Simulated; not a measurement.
## Energy of YSe along an even scaling of the cell

System: YSe (Fm-3m, 2 atoms in the cell).
Method: DFT revPBE + D3(BJ), scalar-relativistic, plane waves, PAW, no spin polarisation.

The 7 runs differ only in the geometry, by an even scaling of the cell at fixed fractional positions.

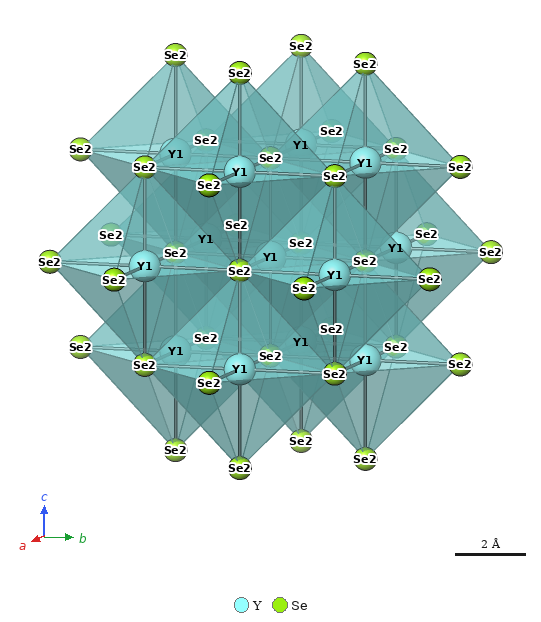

Figure 1. The structure of run 4 (polyhedral view of the cell 4 times as large as that of the calculation, set on its symmetry axes, seen slightly off an axis; polyhedra are completed across the faces of the cell; atoms are numbered from 1 in the order of the input). An atom can appear more than once, as a periodic image.

### Input of run 4
```yaml
crystal:
  lattice:
    - [0.0, 2.8549821464, 2.8549821464]
    - [2.8549821464, 0.0, 2.8549821464]
    - [2.8549821464, 2.8549821464, 0.0]
  atoms:
    - { symbol: "Y", position: [0.5, 0.5, 0.5] }
    - { symbol: Se, position: [0.0, 0.0, 0.0] }
basis:
  ecutwfc: 420
  ecutrho_ratio: 4
kpoints:
  mp_grid: { grid: [8, 8, 8] }
hamiltonian:
  xc: revpbe
  dispersion: d3bj
scf:
  occupations: { method: gaussian, width: 0.05 }
output:
  forces: true
  stress: true
  eigenvalues: true
```

Command:
```bash
dft run input.yaml --threads 4 --pin off --max-ram 8192MiB --backend cpu --events-out ev --progress --plain --runs-dir out
```

Lattice vectors (Å) and fractional positions of run 4:
```
   0.000000    2.854982    2.854982
   2.854982    0.000000    2.854982
   2.854982    2.854982    0.000000
Y   0.500000  0.500000  0.500000
Se  0.000000  0.000000  0.000000
```

Run 6 differs from it as follows:
```diff
-    - [0.0, 2.8549821464, 2.8549821464]
-    - [2.8549821464, 0.0, 2.8549821464]
-    - [2.8549821464, 2.8549821464, 0.0]
+    - [0.0, 2.8750011342, 2.8750011342]
+    - [2.8750011342, 0.0, 2.8750011342]
+    - [2.8750011342, 2.8750011342, 0.0]
```

### Results, with one run withheld

| run | volume per atom (Å³) | free energy per atom, from the lowest run given (meV) | pressure (GPa) |
| --- | --- | --- | --- |
| 1 | 21.943 | 10.70 | 3.89 |
| 2 | 22.400 | 2.58 | 1.84 |
| 3 | 22.857 | 0.00 | 0.00 |
| 4 | 23.271 | 1.97 | −1.50 |
| 5 | 23.314 | 2.40 | −1.65 |
| 6 | 23.764 | ? | ? |
| 7 | 23.771 | 9.27 | −3.13 |

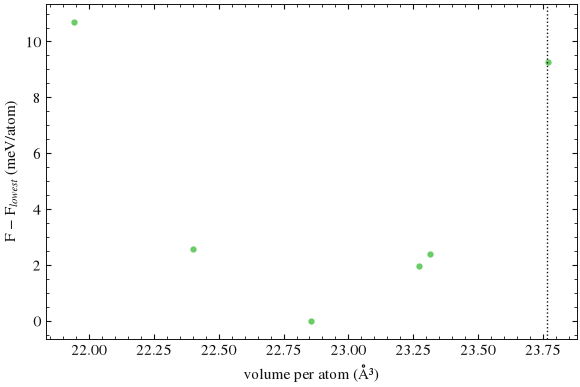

Figure 2. Free energy per atom of the runs given; the dotted line marks run 6.

Fit the runs given and predict run 6.

A cubic polynomial in V^(−2/3) (the Birch–Murnaghan form), fitted to the 6 runs given, misses them by under 0.01 meV per atom. With x = V^(−2/3) − 0.12396 Å⁻², it reads F = 0.036024 − 363.91 x + 9.0711e+05 x² + 1.2068e+06 x³ (meV per atom). At run 6 it gives 9.13 meV per atom, and the run itself gives 9.12. The slope of the fit gives a pressure −dF/dV of −3.12 GPa there, and the run prints −3.11 GPa. The fit has its minimum at 22.857 Å³ per atom, where V d²F/dV² gives 87.2 GPa: the bulk modulus at this level, since symmetry fixes the shape and the positions.

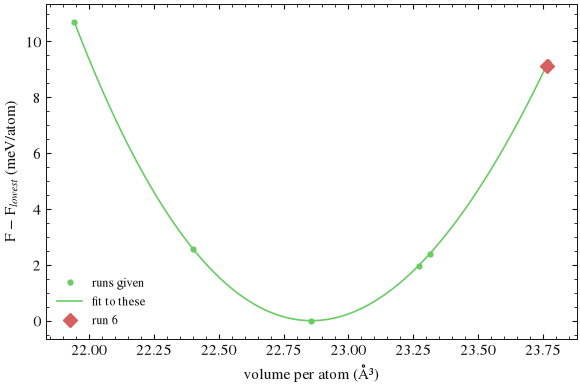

Figure 3. The fit and the withheld run.

### Output, shortened to warnings, some set-up lines, iterations and results (run 6)
```
Basis set: ecut = 420 eV, 941 PW (Γ), exchange–correlation on 60×60×60 points (8 copies of the dense FFT grid, shifted against one another)
Symmetry: 48 space group operations
k-points: 29 of 512
Initial density: superposition of atomic densities (neutral atoms: chi_scale 0, normalization atom), corrected by the library's trained network
[...]
SCF iter   1: F=—  HF=-9331.877101 eV  |F-HF|=—  |Δ(HF+E_count)|=         —  Δρ=1.33e-3  dr2=4.55e-4  ethr=1.77e-3  ⟨swp⟩=6.0  Hψ=2434  notcnv=0
SCF iter   2: F=—  HF=-9331.876502 eV  |F-HF|=—  |Δ(HF+E_count)|=   5.99e-4  Δρ=8.19e-4  dr2=1.84e-4  ethr=1.69e-6  ⟨swp⟩=2.7  Hψ=1212  notcnv=0
SCF iter   3: F=—  HF=-9331.876508 eV  |F-HF|=—  |Δ(HF+E_count)|=   5.80e-6  Δρ=3.48e-4  dr2=2.66e-5  ethr=6.81e-7  ⟨swp⟩=2.0  Hψ=646  notcnv=0
SCF iter   4: F=—  HF=-9331.876524 eV  |F-HF|=—  |Δ(HF+E_count)|=   1.56e-5  Δρ=6.96e-5  dr2=3.99e-6  ethr=9.84e-8  ⟨swp⟩=2.6  Hψ=843  notcnv=0
SCF iter   5: F=-9331.876522 eV  HF=-9331.876522 eV  |F-HF|=5.64e-8  |Δ(HF+E_count)|=   1.11e-6  Δρ=1.22e-5  dr2=8.34e-8  ethr=1.48e-8  ⟨swp⟩=2.0  Hψ=646  notcnv=0
SCF iter   6: F=-9331.876522 eV  HF=-9331.876522 eV  |F-HF|=3.43e-9  |Δ(HF+E_count)|=   1.55e-8  Δρ=2.79e-6  dr2=4.85e-9  ethr=3.09e-10  ⟨swp⟩=3.1  Hψ=1741  notcnv=0
SCF 1 converged in 6 iterations: F = -9331.876522 eV  dr2 = 4.85e-9
SCF converged after 6 iterations
Free energy (F): -9331.876522 eV
Harris-Foulkes:  -9331.876522 eV  (|F-HF|=3.43e-9)
Internal energy: -9331.874061 eV  (E = F + TS)
E sigma→0 (E₀):  -9331.875292 eV
Entropy (-TS):   -0.002462 eV (-1.231 meV/atom)
Fermi energy:    12.802722 eV
--- Per-component energies (eV) ---
  E_band       = -433.656203
  E_kinetic    = 427.398227
  E_local      = -2898.399307  (includes V_loc(G=0)·N_el)
  E_nonlocal   = -548.264375
  E_hartree    = 1358.889610
  E_xc         = -280.277042
  E_vxc        = -300.504569  (∫ρ·V_xc dr)
  E_paw        = -4744.808827  (= ΣΔE_a)
  E_vpaw       = 168.332684  (= ΣTr[D̂ρ^β])
  E_aug_tail   = -0.000566  (compensation charges beyond the density's cutoff)
  E_ewald      = -2644.624043
  E_disp       = -1.538588  (pairwise vdW)
  E_core_change = -0.249148  (= ΣΔE_core)
  E_smearing   = -0.002462  (= −TS)
  E_closure    = -0.000000  (closes the sum)
  Σ components = -9331.876522   (vs F -9331.876522, Δ=0.00e0)
--- Forces (eV/Å), atoms counted from 1 ---
  atom   1  Y      0.00000000    -0.00000000     0.00000000
  atom   2  Se    -0.00000000     0.00000000    -0.00000000
  max |Σ_I F_I| component: 3.21e-29 eV/Å
--- Stress (GPa, compression-positive) ---
       -3.111638      -0.000000      -0.000000
       -0.000000      -3.111638       0.000000
       -0.000000       0.000000      -3.111638
  P = ⅓ Tr σ = -3.1116 GPa (-31.116 kbar)
```

Time and hardware: 7 timed runs behind this (inputs of 2 atoms) needed 0.57 to 0.6 s of wall time each (median 0.59 s), on 4 threads of Arm Neoverse V1. The hosts were shared with other jobs. The program was a development build.
